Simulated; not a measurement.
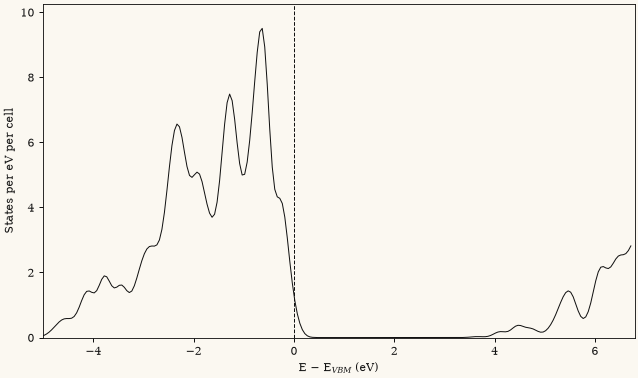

Density of states. Energies are counted from the top of the valence band. The curve is built from the levels of the k mesh with Gaussians 0.3 eV wide, which also blur the band edges.

Structure: KMgBr₃, space group Pm-3m (No. 221), 5 atoms in the cell, cubic perovskite type.

Method: DFT, r2SCAN+rVV10, plane waves, PAW, no spin polarisation, 6×6×6 k mesh, Fermi-Dirac smearing of 0.03 eV.

Metal or insulator, going by the density of states?

There is a gap; over the k points computed it is 3.66 eV (indirect; the smallest direct gap is 4.17 eV).

Where is the tallest peak of the filled states in the window?

Within the window shown, the tallest peak of the filled states lies 0.6 eV under the valence-band top, at about 9.5 states per eV and cell.

Time and hardware: the r2SCAN+rVV10 single point behind this (5 atoms in its input) took 7.5 s of wall time on 2 threads of AMD EPYC 7R13 (Zen 3). The host was shared, so the time is rough. The program was a development build.
